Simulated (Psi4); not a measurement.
# Single-point calculation of P$_{2}$H$_{2}$ (part 1 of 2)

System: P$_{2}$H$_{2}$ (phosphanylidenephosphane), multiplicity 3.
Method: OMP2/cc-pVTZ, UHF (Psi4 1.11).

The geometry is that of the parent species in another charge or spin state. The geometry comes from this level: GFN2-xTB.

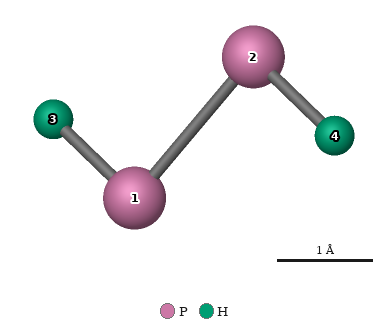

Fig. 1: The structure (ball-and-stick view, seen at a tilt; atoms are numbered from 1 in the order of the input).

## Summary

```tsv
quantity	value
outcome	converged
total energy	−682.854655 hartree
SCF energy	−682.573912 hartree
MP2 energy	−682.845786 hartree
correlation energy	−0.280743 hartree
basis functions	96
⟨S²⟩	2.092
hardware	1 thread of Intel Xeon (Granite Rapids), 144 GiB of memory available, shared host
wall time	22 s
peak memory	0.54 GiB
```

## The input (job.inp)
```
memory 1600 mb

molecule system {
  0 3
  P     -0.024370    -1.003630     0.088350
  P      0.024420     1.003540    -0.088260
  H      1.037260    -1.067570     1.003320
  H     -1.037310     1.067660    -1.003410
  units angstrom
  symmetry c1
}

set {
  reference uhf
  puream true
  e_convergence 1e-09
  d_convergence 1e-08
  scf_type pk
  num_frozen_docc 10
  maxiter 200
}

e, wfn = energy("omp2/cc-pVTZ", return_wfn=True)
print_variables()
```

Launch command:
```bash
psi4 job.inp job.out -n 1
```

## Log
```
Psi4 1.11 release

  Memory set to   1.490 GiB by Python driver.

   => Loading Basis Set <=

    Name: CC-PVTZ
    Role: ORBITAL
    Keyword: BASIS

         ---------------------------------------------------------
                                   SCF
                              UHF Reference
                        1 Threads,   1525 MiB Core
         ---------------------------------------------------------

  ==> Geometry <==

    Molecular point group: c1
    Full point group: C1

    Geometry (in Angstrom), charge = 0, multiplicity = 3:

       Center              X                  Y                   Z               Mass
    ------------   -----------------  -----------------  -----------------  -----------------
         P           -0.024393424367    -1.003587836140     0.088307836140    30.973761998420
         P            0.024396575633     1.003582163860    -0.088302163860    30.973761998420
         H            1.037236575633    -1.067527836140     1.003277836140     1.007825032230
         H           -1.037333424367     1.067702163860    -1.003452163860     1.007825032230

  Running in c1 symmetry.

  Rotational constants: A =      4.46369  B =      0.25685  C =      0.24288 [cm^-1]
  Rotational constants: A = 133818.05404  B =   7700.28263  C =   7281.29556 [MHz]
  Nuclear repulsion =   76.759456495580409

  Charge       = 0
  Multiplicity = 3
  Electrons    = 32
  Nalpha       = 17
  Nbeta        = 15

  ==> Algorithm <==

  SCF Algorithm Type is PK.
  DIIS enabled.
  MOM disabled.
  Fractional occupation disabled.
  Guess Type is SAD.
  Energy threshold   = 1.00e-09
  Density threshold  = 1.00e-08
  Integral threshold = 1.00e-12

  ==> Primary Basis <==

  Basis Set: CC-PVTZ
    Blend: CC-PVTZ
    Number of shells: 36
    Number of basis functions: 96
    Number of Cartesian functions: 108
    Spherical Harmonics?: true
    Max angular momentum: 3

  ==> Integral Setup <==

  Using in-core PK algorithm.
   Calculation information:
      Number of atoms:                   4
      Number of AO shells:              36
      Number of primitives:            136
      Number of atomic orbitals:       108
      Number of basis functions:        96

      Integral cutoff                 1.00e-12
      Number of threads:                 1

  Performing in-core PK
  Using 21682992 doubles for integral storage.
  We computed 218675 shell quartets total.
  Whereas there are 222111 unique shell quartets.

  ==> DiskJK: Disk-Based J/K Matrices <==

    J tasked:                  Yes
    K tasked:                  Yes
    wK tasked:                  No
    Memory [MiB]:             1144
    Schwarz Cutoff:          1E-12

  Minimum eigenvalue in the overlap matrix is 2.2949779089E-03.
  Reciprocal condition number of the overlap matrix is 4.8233423038E-04.
    Using symmetric orthogonalization.

  ==> Pre-Iterations <==

  SCF Guess: Superposition of Atomic Densities via on-the-fly atomic UHF (no occupation information).

   -------------------------
    Irrep   Nso     Nmo
   -------------------------
     A         96      96
   -------------------------
    Total      96      96
   -------------------------

  ==> Iterations <==

                        Total Energy        Delta E     RMS |[F,P]|

   @UHF iter SAD:  -682.16768934865661   -6.82168e+02   0.00000e+00
   @UHF iter   1:  -682.52246781256804   -3.54778e-01   2.16798e-03 DIIS/ADIIS
   @UHF iter   2:  -682.56052820089940   -3.80604e-02   7.79932e-04 DIIS/ADIIS
   @UHF iter   3:  -682.56845187765236   -7.92368e-03   4.01903e-04 DIIS/ADIIS
   @UHF iter   4:  -682.57248032248367   -4.02844e-03   1.84292e-04 DIIS/ADIIS
   @UHF iter   5:  -682.57349644620331   -1.01612e-03   9.60988e-05 DIIS
   @UHF iter   6:  -682.57383526052388   -3.38814e-04   4.18524e-05 DIIS
   @UHF iter   7:  -682.57390366349762   -6.84030e-05   1.42158e-05 DIIS
   @UHF iter   8:  -682.57391097176583   -7.30827e-06   5.27511e-06 DIIS
   @UHF iter   9:  -682.57391201057362   -1.03881e-06   2.18929e-06 DIIS
   @UHF iter  10:  -682.57391215952805   -1.48954e-07   6.40782e-07 DIIS
   @UHF iter  11:  -682.57391216921735   -9.68930e-09   2.32973e-07 DIIS
   @UHF iter  12:  -682.57391217022530   -1.00795e-09   1.15567e-07 DIIS
   @UHF iter  13:  -682.57391217063525   -4.09955e-10   7.47711e-08 DIIS
   @UHF iter  14:  -682.57391217094641   -3.11161e-10   7.08910e-08 DIIS
   @UHF iter  15:  -682.57391217104089   -9.44738e-11   7.23520e-08 DIIS
   @UHF iter  16:  -682.57391216982955    1.21133e-09   4.42526e-08 DIIS
   @UHF iter  17:  -682.57391216923725    5.92308e-10   1.07011e-08 DIIS
   @UHF iter  18:  -682.57391216922633    1.09139e-11   4.35646e-09 DIIS
  Energy and wave function converged.

  ==> Post-Iterations <==

   @Spin Contamination Metric:   9.169610330E-02
   @S^2 Expected:                2.000000000E+00
   @S^2 Observed:                2.091696103E+00
   @S   Expected:                1.000000000E+00
   @S   Observed:                1.000000000E+00

    Orbital Energies [Eh]
    ---------------------

    Alpha Occupied:

       1A    -79.966473     2A    -79.966454     3A     -7.511174
       4A     -7.510837     5A     -5.410839     6A     -5.409830
       7A     -5.408970     8A     -5.408858     9A     -5.399861
      10A     -5.399731    11A     -0.939418    12A     -0.768997
      13A     -0.526258    14A     -0.495189    15A     -0.432676
      16A     -0.422964    17A     -0.289054

    Alpha Virtual:

      18A      0.122527    19A      0.131251    20A      0.171192
      21A      0.281213    22A      0.311210    23A      0.316343
      24A      0.334155    25A      0.336769    26A      0.358056
      27A      0.383370    28A      0.397461    29A      0.417393
      30A      0.437591    31A      0.483772    32A      0.497133
      33A      0.514622    34A      0.618570    35A      0.673658
      36A      0.715474    37A      0.727581    38A      0.765496
      39A      0.804384    40A      0.992226    41A      0.995310
      42A      1.013420    43A      1.032157    44A      1.125795
      45A      1.281153    46A      1.298060    47A      1.360015
      48A      1.392050    49A      1.402407    50A      1.415914
      51A      1.488191    52A      1.528396    53A      1.594615
      54A      1.623496    55A      1.636929    56A      1.679295
      57A      1.696551    58A      1.730572    59A      1.732247
      60A      1.766506    61A      1.782334    62A      1.800858
      63A      1.850705    64A      1.875227    65A      1.898761
      66A      1.938526    67A      1.956114    68A      2.083291
      69A      2.154151    70A      2.205121    71A      2.284717
      72A      2.425255    73A      2.540108    74A      2.585654
      75A      2.693621    76A      2.838635    77A      2.975322
      78A      3.135316    79A      3.567331    80A      3.583426
      81A      3.592995    82A      3.622779    83A      3.764378
      84A      3.893220    85A      3.931554    86A      3.973968
      87A      4.027155    88A      4.242690    89A      4.249563
      90A      4.254657    91A      4.272778    92A      4.302004
      93A      4.470205    94A      4.591801    95A      5.309394
      96A      5.488505

    Beta Occupied:

       1A    -79.958147     2A    -79.958129     3A     -7.501297
       4A     -7.501000     5A     -5.397187     6A     -5.396984
       7A     -5.388404     8A     -5.387463     9A     -5.386754
      10A     -5.386625    11A     -0.880299    12A     -0.679073
      13A     -0.479322    14A     -0.428125    15A     -0.326399

    Beta Virtual:

      16A     -0.042984    17A      0.062452    18A      0.135455
      19A      0.164772    20A      0.185818    21A      0.298312
      22A      0.342690    23A      0.346026    24A      0.362614
      25A      0.365663    26A      0.383824    27A      0.433005
      28A      0.455362    29A      0.485926    30A      0.502221
      31A      0.515118    32A      0.539327    33A      0.540708
      34A      0.641497    35A      0.694553    36A      0.750615
      37A      0.784360    38A      0.785287    39A      0.822596
      40A      1.009673    41A      1.025778    42A      1.040110
      43A      1.043085    44A      1.135680    45A      1.299693
      46A      1.316242    47A      1.390137    48A      1.416518
      49A      1.428330    50A      1.448083    51A      1.510651
      52A      1.550262    53A      1.613457    54A      1.656769
      55A      1.675840    56A      1.704637    57A      1.718354
      58A      1.745159    59A      1.769914    60A      1.780502
      61A      1.804475    62A      1.822185    63A      1.875064
      64A      1.905669    65A      1.914860    66A      1.975452
      67A      1.984921    68A      2.119473    69A      2.171675
      70A      2.241389    71A      2.299439    72A      2.447346
      73A      2.571974    74A      2.605778    75A      2.703666
      76A      2.846057    77A      2.986674    78A      3.155090
      79A      3.571674    80A      3.588831    81A      3.597677
      82A      3.627778    83A      3.775672    84A      3.899301
      85A      3.937857    86A      3.979113    87A      4.031739
      88A      4.246794    89A      4.253662    90A      4.261066
      91A      4.276756    92A      4.304967    93A      4.475652
      94A      4.598128    95A      5.314388    96A      5.495445

    Final Occupation by Irrep:
              A
    DOCC [    15 ]
    SOCC [     2 ]
    NA   [    17 ]
    NB   [    15 ]

  @UHF Final Energy:  -682.57391216922633

   => Energetics <=

    Nuclear Repulsion Energy =             76.7594564955804088
    One-Electron Energy =               -1097.3439476519602067
    Two-Electron Energy =                 338.0105789871535080
    Total Energy =                       -682.5739121692263325

  UHF NO Occupations:
  HONO-2 :   15  A 1.9726106
  HONO-1 :   16  A 1.0000000
  HONO-0 :   17  A 1.0000000
  LUNO+0 :   18  A 0.0273894
  LUNO+1 :   19  A 0.0165460
  LUNO+2 :   20  A 0.0016525
  LUNO+3 :   21  A 0.0004838

Computation Completed

Properties will be evaluated at   0.000000,   0.000000,   0.000000 [a0]

Properties computed using the SCF density matrix

 Multipole Moments:

 ------------------------------------------------------------------------------------
     Multipole            Electronic (a.u.)      Nuclear  (a.u.)        Total (a.u.)
 ------------------------------------------------------------------------------------

 L = 1.  Multiply by 2.5417464519 to convert [e a0] to [Debye]
 Dipole X            :          0.0001316           -0.0000937            0.0000379
 Dipole Y            :         -0.0001376            0.0001686            0.0000311
 Dipole Z            :          0.0002320           -0.0001686            0.0000634
 Magnitude           :                                                    0.0000801

 ------------------------------------------------------------------------------------

	total time  =          5 seconds =       0.08 minutes
  Constructing Basis Sets for DFOCC...

   => Loading Basis Set <=

    Name: (CC-PVTZ AUX)
    Role: JKFIT
    Keyword: DF_BASIS_SCF

   => Loading Basis Set <=

    Name: (CC-PVTZ AUX)
    Role: RIFIT
    Keyword: DF_BASIS_CC
```
